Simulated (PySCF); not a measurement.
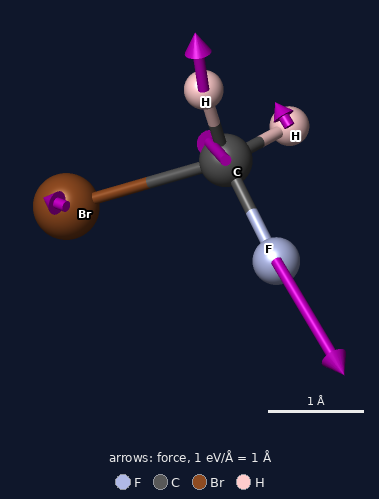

Starting geometry of CH2BrF with the computed forces as purple arrows. Style: ball-and-stick. Shown at a tilt.

The start comes from GFN2-xTB. Its atoms were then displaced at random by about 0.01 Å.

All numbers below come from PySCF 2.14.0, density-fitted response routines, PBE0-D3(BJ)/def2-SVP geometry optimisation, gas phase. 

Is this structure relaxed? If not, where do the atoms go?

Answer. It isn't relaxed: the largest force vector, on the F atom, is 1.60 eV/Å. The final displacements follow the starting forces only in part (cosine between the two patterns 0.72). The largest move after the best rigid fit is that of the F atom, 0.042 Å. Largest moves by element: F 0.042 Å, H 0.024 Å, Br 0.022 Å, C 0.014 Å. Among the contacts that change: C–F 1.312 → 1.342 Å, C–H 1.081 → 1.099 Å, Br–C 1.933 → 1.938 Å. Bond angles that change, for instance: H–C–H 114.0° → 111.7°. After 4 geometry steps the energy has fallen by 0.93 kcal/mol. The run took 6.6 s on 1 thread of AMD EPYC 7B13 (shared host).
